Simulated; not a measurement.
# Tl2B: one candidate structure

Where does Tl2B go from the start given, Cr2B type (I4/mcm, No. 140)?

Method: DFT PBE, scalar-relativistic, plane waves, PAW.

## 1. The system as given

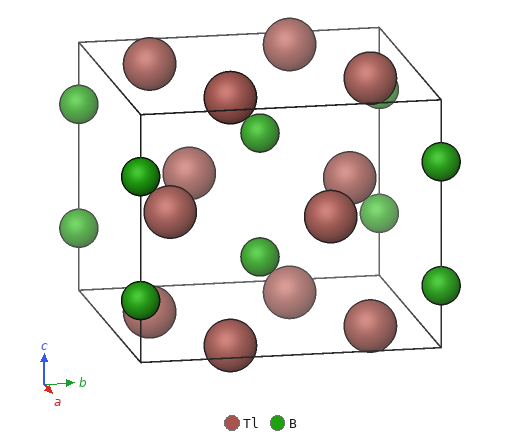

Start, viewed slightly off an axis; thallium brown, boron green. Atoms on the faces are drawn again on the opposite ones. The cell drawn here is the conventional one.

Structure file:

```
CELL_PARAMETERS angstrom
-3.40192 3.40192 2.83176
3.40192 -3.40192 2.83176
3.40192 3.40192 -2.83176
ATOMIC_POSITIONS crystal
Tl 0.66700 0.16700 0.83400
Tl 0.16700 0.33300 0.50000
Tl 0.33300 0.83300 0.16600
Tl 0.83300 0.66700 0.50000
B 0.25000 0.25000 0.00000
B 0.75000 0.75000 0.00000
```

## 2. Probe: one point at the start

input.yaml reads:

```yaml
crystal:
  lattice:
    - [-3.4019176686, 3.4019176686, 2.831760204]
    - [3.4019176686, -3.4019176686, 2.831760204]
    - [3.4019176686, 3.4019176686, -2.831760204]
  atoms:
    - { symbol: Tl, position: [0.667, 0.167, 0.834] }
    - { symbol: Tl, position: [0.167, 0.333, 0.5] }
    - { symbol: Tl, position: [0.333, 0.833, 0.166] }
    - { symbol: Tl, position: [0.833, 0.667, 0.5] }
    - { symbol: B, position: [0.25, 0.25, 0.0] }
    - { symbol: B, position: [0.75, 0.75, 0.0] }
basis:
  ecutwfc: 420
kpoints:
  mp_grid: { grid: [4, 4, 4] }
hamiltonian:
  xc: pbe
scf:
  occupations: { method: gaussian, width: 0.1 }
  lower_state_search: "off"
output:
  forces: true
  stress: true
  eigenvalues: true
```

Launch:

```
$ dft run input.yaml --threads 1 --pin off --max-ram 2560MiB --backend cpu --events-out ev --progress --plain --runs-dir out
```

Output, cut to the lines that bear on the results:

```text
Warning: RAYON_NUM_THREADS=1 ignored (pool sized by the plan → 1); use --threads N
[...]
Pseudopotentials: kind: paw
Pseudopotential: Tl, paw, valence charge 13, recommended cutoff 420 eV (normal), Tl.paw
Pseudopotential: B, paw, valence charge 3, recommended cutoff 420 eV (normal), B.paw
Functional definition: PBE
[...]
Crystal: 6 atoms, lattice volume = 131.088 Å³
Basis set: ecut = 420 eV, 2581 PW (Γ), exchange–correlation on 80×80×80 points (8 copies of the dense FFT grid, shifted against one another)
Bands: 35, of which v1, the nominal top of the filled ones, is band 29 counted from 1 (28 counted from 0)
Symmetry: 16 space group operations
Space group: I4/mcm (ITA 140), of the structure as read, at distance tolerance 5.1e-5 Å
k-points: 13 of 64
[...]
SCF iter   1: F=—  HF=-46082.098326 eV  |F-HF|=—  |Δ(HF+E_count)|=         —  Δρ=2.37e-3  dr2=1.31e-2  ethr=1.77e-3  ⟨swp⟩=5.5  Hψ=1846  notcnv=0
[...]
SCF iter   6: F=-46082.094397 eV  HF=-46082.094397 eV  |F-HF|=4.55e-9  |Δ(HF+E_count)|=   8.51e-8  Δρ=3.97e-6  dr2=2.21e-8  ethr=1.72e-10  ⟨swp⟩=7.0  Hψ=1604  notcnv=0
[...]
SCF converged after 6 iterations
Free energy (F): -46082.094397 eV
[...]
E sigma→0 (E₀):  -46082.089299 eV
Entropy (-TS):   -0.010195 eV (-1.699 meV/atom)
Fermi energy:    10.164439 eV
[...]
--- Forces (eV/Å), atoms counted from 1 ---
  atom   1  Tl     0.06412615     0.06412615     0.00000000
  atom   2  Tl    -0.06412615     0.06412615     0.00000000
  atom   3  Tl    -0.06412615    -0.06412615     0.00000000
  atom   4  Tl     0.06412615    -0.06412615     0.00000000
  atom   5  B     -0.00000000     0.00000000     0.00000000
  atom   6  B      0.00000000     0.00000000     0.00000000
[...]
--- Stress (GPa, compression-positive) ---
        1.411257       0.000000       0.000000
        0.000000       1.411257      -0.000000
        0.000000       0.000000      -2.457121
  P = ⅓ Tr σ = 0.1218 GPa (1.218 kbar)
--- Band table (eV; the first three rows and the last of 13) ---
[...]
```

It took 3.2 s on 1 thread of Intel Xeon Platinum 8375C at 2.90GHz (Ice Lake), shared host; peak memory 0.43 GiB.

The probe gives pressure 0.1 GPa, largest force 0.09 eV/Å, gap on this mesh none (metal). The gap decides the next run's mesh: 10×10×10 points.

## 3. Full relaxation

input.yaml, as its differences from that of step 2:

```diff
@@ -15,3 +15,3 @@
 kpoints:
-  mp_grid: { grid: [4, 4, 4] }
+  mp_grid: { grid: [10, 10, 10] }
 hamiltonian:
@@ -20,3 +20,2 @@
   occupations: { method: gaussian, width: 0.1 }
-  lower_state_search: "off"
 output:
@@ -25 +24,6 @@
   eigenvalues: true
+relax:
+  adjacent_minimum: "off"
+  f_tol: 0.01
+  max_steps: 80
+  cell: { stress_tol: 0.05 }
```

Launch:

```
$ dft run input.yaml --threads 1 --pin off --max-ram 2560MiB --backend cpu --events-out ev --progress --plain --runs-dir out
```

Output:

```text
Warning: RAYON_NUM_THREADS=1 ignored (pool sized by the plan → 1); use --threads N
Engine: dft, x86_64-unknown-linux-gnu
[... 4 set-up lines as earlier in the session ...]
  parameter kappa = 0.804
  parameter beta = 0.06672455060314922
  exchange = pbe_x(kappa = kappa, mu = beta*pi^2/3)
  correlation = pbe_c(beta = beta)
Crystal: 6 atoms, lattice volume = 131.088 Å³
Basis set: ecut = 420 eV, 2581 PW (Γ), exchange–correlation on 80×80×80 points (8 copies of the dense FFT grid, shifted against one another)
Bands: 35, of which v1, the nominal top of the filled ones, is band 29 counted from 1 (28 counted from 0)
[... 2 set-up lines as earlier in the session ...]
k-points: 102 of 1000
Non-local potential: Tl, projectors of the file, l = 0: 2, l = 1: 2, l = 2: 2, l = 3: 1
Non-local potential: B, projectors of the file, l = 0: 2, l = 1: 2, l = 2: 1
PAW form: soft (Blöchl's): semilocal exchange-correlation on the pseudo side does not see the compensation charge
PAW one-centre angular grid: Tl, 590 points (default); XC on 64 Gauss nodes
PAW one-centre angular grid: B, 110 points (default); XC on 64 Gauss nodes
Initial density: superposition of atomic densities (neutral atoms: chi_scale 0, normalization atom), corrected by the library's trained network
Initial wavefunctions: pseudopotential atomic-orbital guess
Functional: x = pbe(κ = 0.804, μ = 0.2195149727645171), c = pbe(β = 0.06672455060314922)
SCF iter   1: F=—  HF=-46081.878430 eV  |F-HF|=—  |Δ(HF+E_count)|=         —  Δρ=9.49e-4  dr2=7.13e-4  ethr=1.77e-3  ⟨swp⟩=5.7  Hψ=14432  notcnv=0
preconditioner: auto → Kerker (q_TF=auto, 2.382 Å⁻¹)  [metal: Δε(μ)=0.006 eV  Ē_g=11.223 eV  σ=0.100 eV  W_gap=0.03  n_scr=34 (ndim 8)  ℏωp=24.7 eV  f_vac=0.000  D(μ)=3.45/eV (n_scr^D=16)]
SCF iter   2: F=—  HF=-46081.875637 eV  |F-HF|=—  |Δ(HF+E_count)|=   2.79e-3  Δρ=6.04e-4  dr2=3.13e-4  ethr=1.23e-6  ⟨swp⟩=2.2  Hψ=6667  notcnv=0
SCF iter   3: F=—  HF=-46081.875817 eV  |F-HF|=—  |Δ(HF+E_count)|=   1.80e-4  Δρ=8.28e-5  dr2=9.24e-6  ethr=5.40e-7  ⟨swp⟩=2.1  Hψ=4668  notcnv=0
SCF iter   4: F=—  HF=-46081.875824 eV  |F-HF|=—  |Δ(HF+E_count)|=   6.60e-6  Δρ=2.70e-5  dr2=9.54e-7  ethr=1.59e-8  ⟨swp⟩=2.7  Hψ=5881  notcnv=0
iter 5 did not close the SCF: its close was put off for the readings that it lacked (scf_convergence_deferred on its scf_iter line)
SCF iter   5: F=-46081.875824 eV  HF=-46081.875824 eV  |F-HF|=1.50e-8  |Δ(HF+E_count)|=   4.94e-7  Δρ=6.32e-6  dr2=6.17e-8  ethr=1.64e-9  ⟨swp⟩=2.5  Hψ=5440  notcnv=0
SCF iter   6: F=-46081.875824 eV  HF=-46081.875824 eV  |F-HF|=6.77e-10  |Δ(HF+E_count)|=   2.13e-8  Δρ=1.78e-6  dr2=6.27e-9  ethr=1.06e-10  ⟨swp⟩=4.1  Hψ=11986  notcnv=0
SCF 1 converged in 6 iterations: F = -46081.875824 eV  dr2 = 6.27e-9
relax step   1: F+E_penalty+E_count = -46081.87582409 eV  Δ(F+E_penalty+E_count) = +0.000e0 eV  max|allowed force component| = 3.288e-2 eV/Å  Δτ_max = 0.0000 Å  P = +0.759 GPa  Ω = 131.088 Å³  (6 SCF iters, dr2 threshold 1.00e-7 eV, accepted)
Crystal: 6 atoms, lattice volume = 135.227 Å³
Basis set: ecut = 420 eV, 2677 PW (Γ), exchange–correlation on 80×80×80 points (8 copies of the dense FFT grid, shifted against one another)
Initial density: handed on by an earlier stage of this run
Initial wavefunctions: those handed on with the density
iter 1 solved again at ethr=5.06e-6 eV; its pass at ethr=3.10e-3 eV (dr2=2.93e-3 eV) is discarded
SCF iter   1: F=—  HF=-46081.882442 eV  |F-HF|=—  |Δ(HF+E_count)|=         —  Δρ=1.23e-3  dr2=2.97e-3  ethr=5.06e-6  ⟨swp⟩=2.1  Hψ=20524  notcnv=0
preconditioner: auto → Kerker (q_TF=auto, 2.369 Å⁻¹)  [metal: Δε(μ)=0.019 eV  Ē_g=11.158 eV  σ=0.100 eV  W_gap=0.11  n_scr=34 (ndim 8)  ℏωp=24.3 eV  f_vac=0.000  D(μ)=3.38/eV (n_scr^D=16)]
SCF iter   2: F=—  HF=-46081.881783 eV  |F-HF|=—  |Δ(HF+E_count)|=   6.59e-4  Δρ=6.89e-4  dr2=8.56e-4  ethr=5.06e-6  ⟨swp⟩=2.7  Hψ=6528  notcnv=0
SCF iter   3: F=—  HF=-46081.881609 eV  |F-HF|=—  |Δ(HF+E_count)|=   1.73e-4  Δρ=1.99e-4  dr2=8.24e-5  ethr=1.48e-6  ⟨swp⟩=2.9  Hψ=6636  notcnv=0
SCF iter   4: F=—  HF=-46081.881605 eV  |F-HF|=—  |Δ(HF+E_count)|=   4.60e-6  Δρ=3.59e-5  dr2=3.85e-6  ethr=1.42e-7  ⟨swp⟩=2.1  Hψ=6547  notcnv=0
SCF iter   5: F=-46081.881605 eV  HF=-46081.881605 eV  |F-HF|=5.48e-8  |Δ(HF+E_count)|=   4.32e-7  Δρ=1.25e-5  dr2=3.79e-7  ethr=1.03e-9  ⟨swp⟩=5.4  Hψ=15769  notcnv=0
SCF 2 converged in 5 iterations: F = -46081.881605 eV  dr2 = 3.79e-7
relax step   2: F+E_penalty+E_count = -46081.88160511 eV  Δ(F+E_penalty+E_count) = -5.781e-3 eV  max|allowed force component| = 5.771e-3 eV/Å  Δτ_max = 0.0289 Å  P = -0.473 GPa  Ω = 135.227 Å³  energy of the carried Pulay correction = -1.711e-3 eV  (5 SCF iters, dr2 threshold 6.00e-7 eV, accepted)
Crystal: 6 atoms, lattice volume = 134.060 Å³
Basis set: ecut = 420 eV, 2645 PW (Γ), exchange–correlation on 80×80×80 points (8 copies of the dense FFT grid, shifted against one another)
iter 1 solved again at ethr=1.40e-6 eV; its pass at ethr=3.10e-3 eV (dr2=8.13e-4 eV) is discarded
SCF iter   1: F=—  HF=-46081.886529 eV  |F-HF|=—  |Δ(HF+E_count)|=         —  Δρ=4.83e-4  dr2=7.83e-4  ethr=1.40e-6  ⟨swp⟩=2.0  Hψ=17224  notcnv=0
preconditioner: auto → Kerker (q_TF=auto, 2.373 Å⁻¹)  [metal: Δε(μ)=0.017 eV  Ē_g=11.147 eV  σ=0.100 eV  W_gap=0.10  n_scr=34 (ndim 8)  ℏωp=24.4 eV  f_vac=0.000  D(μ)=3.45/eV (n_scr^D=16)]
SCF iter   2: F=—  HF=-46081.886375 eV  |F-HF|=—  |Δ(HF+E_count)|=   1.54e-4  Δρ=2.33e-4  dr2=1.50e-4  ethr=1.35e-6  ⟨swp⟩=2.0  Hψ=3904  notcnv=0
SCF iter   3: F=—  HF=-46081.886345 eV  |F-HF|=—  |Δ(HF+E_count)|=   2.97e-5  Δρ=7.08e-5  dr2=7.56e-6  ethr=2.59e-7  ⟨swp⟩=2.0  Hψ=4086  notcnv=0
SCF iter   4: F=-46081.886345 eV  HF=-46081.886345 eV  |F-HF|=6.70e-9  |Δ(HF+E_count)|=   3.96e-7  Δρ=1.22e-5  dr2=2.17e-7  ethr=1.03e-9  ⟨swp⟩=2.5  Hψ=14099  notcnv=0
the search or the solves at the SCF's close seem to have found levels that the self-consistency loop had missed (the run counts 1). By its estimate they hold under 1e-12 electrons; where the run keeps them, the occupations were computed again with them
SCF 3 converged in 4 iterations: F = -46081.886345 eV  dr2 = 2.17e-7
relax step   3: F+E_penalty+E_count = -46081.88634454 eV  Δ(F+E_penalty+E_count) = -4.739e-3 eV  max|allowed force component| = 5.753e-4 eV/Å  Δτ_max = 0.0020 Å  P = -0.137 GPa  Ω = 134.060 Å³  energy of the carried Pulay correction = -1.234e-3 eV  (4 SCF iters, dr2 threshold 6.00e-7 eV, accepted)
[... from here on, the SCF cycles and remarks between the steps are left out ...]
relax step   4: F+E_penalty+E_count = -46081.89474736 eV  Δ(F+E_penalty+E_count) = -8.403e-3 eV  max|allowed force component| = 1.570e-2 eV/Å  Δτ_max = 0.0073 Å  P = +0.296 GPa  Ω = 132.742 Å³  energy of the carried Pulay correction = -6.903e-4 eV  (5 SCF iters, dr2 threshold 2.60e-7 eV, accepted)
relax step   5: F+E_penalty+E_count = -46081.91192991 eV  Δ(F+E_penalty+E_count) = -1.718e-2 eV  max|allowed force component| = 3.596e-2 eV/Å  Δτ_max = 0.0389 Å  P = +1.100 GPa  Ω = 130.884 Å³  energy of the carried Pulay correction = +8.583e-5 eV  (6 SCF iters, dr2 threshold 6.00e-7 eV, accepted)
relax step   6: F+E_penalty+E_count = -46081.92174870 eV  Δ(F+E_penalty+E_count) = -9.819e-3 eV  max|allowed force component| = 2.191e-2 eV/Å  Δτ_max = 0.0093 Å  P = +0.488 GPa  Ω = 132.750 Å³  energy of the carried Pulay correction = -6.936e-4 eV  (4 SCF iters, dr2 threshold 6.00e-7 eV, accepted)
relax step   7: F+E_penalty+E_count = -46081.92616357 eV  Δ(F+E_penalty+E_count) = -4.415e-3 eV  max|allowed force component| = 2.816e-3 eV/Å  Δτ_max = 0.0325 Å  P = +0.018 GPa  Ω = 134.696 Å³  energy of the carried Pulay correction = -1.494e-3 eV  (5 SCF iters, dr2 threshold 6.00e-7 eV, accepted)
relax step   8: F+E_penalty+E_count = -46081.92618045 eV  Δ(F+E_penalty+E_count) = -1.688e-5 eV  max|allowed force component| = 5.376e-4 eV/Å  Δτ_max = 0.0032 Å  P = -0.012 GPa  Ω = 134.746 Å³  energy of the carried Pulay correction = -1.515e-3 eV  (7 SCF iters, accepted)
relax step   9: F+E_penalty+E_count = -46081.92938963 eV  Δ(F+E_penalty+E_count) = -3.209e-3 eV  max|allowed force component| = 4.212e-4 eV/Å  Δτ_max = 0.0000 Å  P = -0.003 GPa  Ω = 134.746 Å³  stress off target by 5.38e-2 GPa  SCF on the basis re-selected at this cell (its energy is not comparable with the rows above)  (5 SCF iters)
relax step  10: F+E_penalty+E_count = -46081.92946901 eV  Δ(F+E_penalty+E_count) = -7.938e-5 eV  max|allowed force component| = 1.068e-3 eV/Å  Δτ_max = 0.0013 Å  P = +0.005 GPa  Ω = 134.742 Å³  energy of the carried Pulay correction = +6.095e-6 eV  (5 SCF iters, dr2 threshold 7.23e-9 eV, accepted)
iter 1 solved again at ethr=1.18e-8 eV; its pass at ethr=3.10e-3 eV (dr2=6.82e-6 eV) is discarded
SCF iter   1: F=—  HF=-46081.929471 eV  |F-HF|=—  |Δ(HF+E_count)|=         —  Δρ=3.99e-6  dr2=4.12e-9  ethr=1.18e-8  ⟨swp⟩=3.1  Hψ=24785  notcnv=0
preconditioner: auto → Kerker (q_TF=auto, 2.371 Å⁻¹)  [metal: Δε(μ)=0.038 eV  Ē_g=11.118 eV  σ=0.100 eV  W_gap=0.21  n_scr=34 (ndim 8)  ℏωp=24.4 eV  f_vac=0.000  D(μ)=2.20/eV (n_scr^D=12)]
SCF iter   2: F=—  HF=-46081.929471 eV  |F-HF|=—  |Δ(HF+E_count)|=   7.41e-7  Δρ=2.15e-6  dr2=1.66e-9  ethr=7.10e-12  ⟨swp⟩=2.1  Hψ=6555  notcnv=0
SCF iter   3: F=—  HF=-46081.929471 eV  |F-HF|=—  |Δ(HF+E_count)|=   1.44e-8  Δρ=2.73e-7  dr2=1.80e-10  ethr=2.86e-12  ⟨swp⟩=2.2  Hψ=6273  notcnv=0
SCF iter   4: F=-46081.929471 eV  HF=-46081.929471 eV  |F-HF|=3.64e-11  |Δ(HF+E_count)|=  2.18e-11  Δρ=1.47e-7  dr2=3.47e-11  ethr=1.00e-12  ⟨swp⟩=4.4  Hψ=11352  notcnv=0
SCF 11 converged in 4 iterations: F = -46081.929471 eV  dr2 = 3.47e-11
relax step  11: F+E_penalty+E_count = -46081.92947055 eV  Δ(F+E_penalty+E_count) = -1.544e-6 eV  max|allowed force component| = 1.065e-3 eV/Å  Δτ_max = 0.0000 Å  P = +0.005 GPa  Ω = 134.742 Å³  stress off target by 6.90e-3 GPa  SCF on the basis re-selected at this cell (its energy is not comparable with the rows above)  (4 SCF iters)
basis re-selected at this cell: Δ(F+E_penalty+E_count) = -1.544e-6 eV, ΔP = +0.000 GPa vs the last step (what re-selecting the basis moved, of the pressure what is left beyond the Pulay correction that the steps carried, after the strain that the cell walked since its last selection, with what the two solves' SCF thresholds leave and, on support functions, any second-order correction that the steps lacked; it is no measure of the basis error at this ecutwfc). This SCF's stress stands 6.90e-3 GPa from its target on what of the cell is left free (relax.cell.stress_tol is 5.00e-2 GPa) and its largest allowed force component is 1.06e-3 eV/Å (relax.f_tol is 1.00e-2 eV/Å): within both
SCF converged after 4 iterations
Free energy (F): -46081.929471 eV
Harris-Foulkes:  -46081.929471 eV  (|F-HF|=3.64e-11)
Internal energy: -46081.918450 eV  (E = F + TS)
E sigma→0 (E₀):  -46081.923960 eV
Entropy (-TS):   -0.011021 eV (-1.837 meV/atom)
Fermi energy:    9.689301 eV
--- Per-component energies (eV) ---
  E_band       = 32.853095
  E_kinetic    = 1409.779563
  E_local      = -3634.551523  (includes V_loc(G=0)·N_el)
  E_nonlocal   = 1298.696585
  E_hartree    = 1346.911952
  E_xc         = -979.580967
  E_vxc        = -635.174872  (∫ρ·V_xc dr)
  E_paw        = -40815.803959  (= ΣΔE_a)
  E_vpaw       = -1099.720620  (= ΣTr[D̂ρ^β])
  E_aug_tail   = 0.000134  (compensation charges beyond the density's cutoff)
  E_ewald      = -4707.370234
  E_smearing   = -0.011021  (= −TS)
  E_closure    = 0.000000  (closes the sum)
  Σ components = -46081.929471   (vs F -46081.929471, Δ=0.00e0)
--- Forces (eV/Å), atoms counted from 1 ---
  atom   1  Tl     0.00106485     0.00106485     0.00000000
  atom   2  Tl    -0.00106485     0.00106485     0.00000000
  atom   3  Tl    -0.00106485    -0.00106485     0.00000000
  atom   4  Tl     0.00106485    -0.00106485     0.00000000
  atom   5  B     -0.00000000     0.00000000     0.00000000
  atom   6  B      0.00000000     0.00000000     0.00000000
  max |Σ_I F_I| component: 4.34e-18 eV/Å
--- Stress (GPa, compression-positive) ---
        0.006897       0.000000       0.000000
        0.000000       0.006897      -0.000000
        0.000000       0.000000       0.000382
  P = ⅓ Tr σ = 0.0047 GPa (0.047 kbar)
--- Band table (eV; the first three rows and the last of 102) ---
  k-point 0: bands = ["-2.0562", "-1.9608", "-1.8943", "-1.8542", "-1.8542", "-1.8285", "-1.7554", "-1.6865", "-1.6432", "-1.6432", "-1.6341", "-1.5077", "-1.5077", "-1.4548", "-1.4492", "-1.4492", "-1.4278", "-1.3067", "-1.2645", "-1.2645", "-0.7446", "5.3994", "5.7961", "5.8163", "5.8163", "6.6670", "6.9467", "7.6816", "7.6816", "7.9148", "7.9148", "9.0354", "11.8184", "12.2768", "14.1596"]
  k-point 1: bands = ["-2.0429", "-1.9968", "-1.8918", "-1.8487", "-1.8244", "-1.8033", "-1.7522", "-1.6910", "-1.6436", "-1.6412", "-1.6332", "-1.5222", "-1.5070", "-1.4813", "-1.4650", "-1.4333", "-1.4164", "-1.3090", "-1.2743", "-1.2607", "-0.6748", "5.0226", "5.5525", "5.5526", "5.6548", "6.7500", "6.8808", "7.8306", "7.9170", "8.1644", "8.4276", "9.4378", "12.0014", "12.3195", "13.0354"]
  k-point 2: bands = ["-2.0392", "-2.0046", "-1.8695", "-1.8457", "-1.8127", "-1.7519", "-1.7348", "-1.7190", "-1.6464", "-1.6355", "-1.6043", "-1.5436", "-1.5208", "-1.5119", "-1.4953", "-1.4228", "-1.3993", "-1.3233", "-1.2921", "-1.2572", "-0.4598", "4.0602", "5.1426", "5.2189", "5.3683", "6.8221", "7.2072", "7.6331", "8.5178", "8.7741", "9.4608", "10.5179", "12.0383", "12.3566", "12.5655"]
  k-point 101: bands = ["-1.9572", "-1.8010", "-1.8010", "-1.7936", "-1.7936", "-1.7560", "-1.7497", "-1.7481", "-1.7256", "-1.7081", "-1.6539", "-1.6539", "-1.4846", "-1.4712", "-1.4712", "-1.4321", "-1.4060", "-1.4060", "-1.4057", "-1.2955", "2.4997", "2.8849", "2.8849", "3.0732", "3.6927", "4.3384", "10.4456", "10.6005", "10.6395", "10.7319", "10.7319", "11.4986", "11.4986", "12.4668", "13.1545"]
--- Relaxed structure (9 steps of the walk, 9 accepted, 2 SCFs on fresh bases) ---
  F+E_penalty+E_count = -46081.92947055 eV   max|allowed force component| = 1.065e-3 eV/Å   (the final SCF, on the basis selected at the relaxed cell)
  cell:  # Å, volume = 134.7416 Å³
    - [-3.28692698536294, 3.28692698536294, 3.1178961353903234]
    - [3.28692698536294, -3.28692698536294, 3.1178961353903234]
    - [3.28692698536294, 3.28692698536294, -3.1178961353903234]
  atoms:
    - { symbol: Tl, position: [0.6787528972353962, 0.17875289723539609, 0.8575057944707923] }
    - { symbol: Tl, position: [0.1787528972353961, 0.32124710276460383, 0.49999999999999994] }
    - { symbol: Tl, position: [0.3212471027646039, 0.8212471027646038, 0.14249420552920775] }
    - { symbol: Tl, position: [0.8212471027646038, 0.6787528972353962, 0.5] }
    - { symbol: B, position: [0.25, 0.25, -7.781670699793492e-19] }
    - { symbol: B, position: [0.7500000000000001, 0.7500000000000001, -7.781670699793492e-19] }
```

It took 4.2 min on 1 thread of Intel Xeon Platinum 8375C at 2.90GHz (Ice Lake), shared host; peak memory 0.67 GiB.

Relaxation path:

| step | energy from step 1 (eV/cell) | largest force component (eV/Å) | pressure (GPa) | volume (Å³) |
| --- | --- | --- | --- | --- |
| 1 | 0.0000 | 0.0329 | 0.76 | 131.09 |
| 2 | -0.0058 | 0.0058 | -0.47 | 135.23 |
| 3 | -0.0105 | 0.0006 | -0.14 | 134.06 |
| 4 | -0.0189 | 0.0157 | 0.30 | 132.74 |
| 5 | -0.0361 | 0.0360 | 1.10 | 130.88 |
| 6 | -0.0459 | 0.0219 | 0.49 | 132.75 |
| 7 | -0.0503 | 0.0028 | 0.02 | 134.70 |
| 8 | -0.0504 | 0.0005 | -0.01 | 134.75 |
| 9 | -0.0536 | 0.0004 | 0.00 | 134.75 |
| 10 | -0.0536 | 0.0011 | 0.00 | 134.74 |
| 11 | -0.0536 | 0.0011 | 0.00 | 134.74 |

Step 1 is the start. Steps 9, 11 each repeat the geometry before them on a plane-wave basis chosen anew, so the energy can jump there without any move.

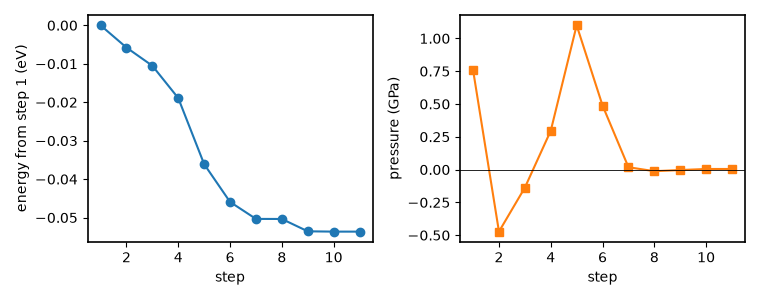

Energy and pressure along the relaxation.

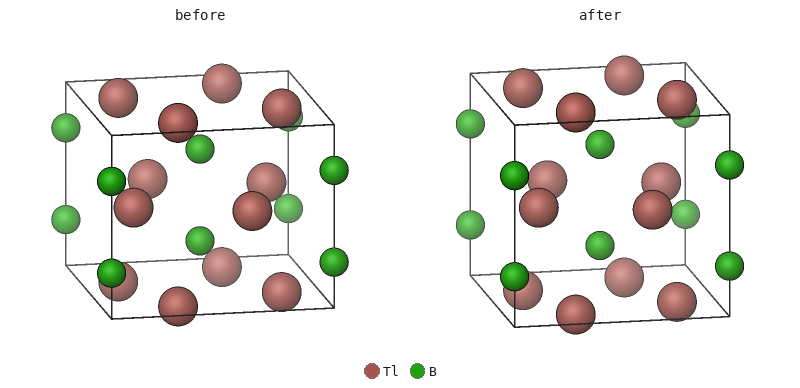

Before and after, at one scale.

Lengths and angles in the start's conventional setting:

|  | before | after | change |
| --- | --- | --- | --- |
| a (Å) | 6.804 | 6.574 | -3.4 % |
| b (Å) | 6.804 | 6.574 | -3.4 % |
| c (Å) | 5.664 | 6.236 | +10.1 % |
| volume (Å³/atom) | 21.85 | 22.46 | +2.8 % |
| shortest distance (Å) | 2.832 | 2.876 | +1.6 % |
| space group (0.01 Å) | I4/mcm | I4/mcm | same |

Forces and stress were held to the start's 16 operations: a distortion of lower symmetry was not tested.

(Part 1 of 2 ends here.)
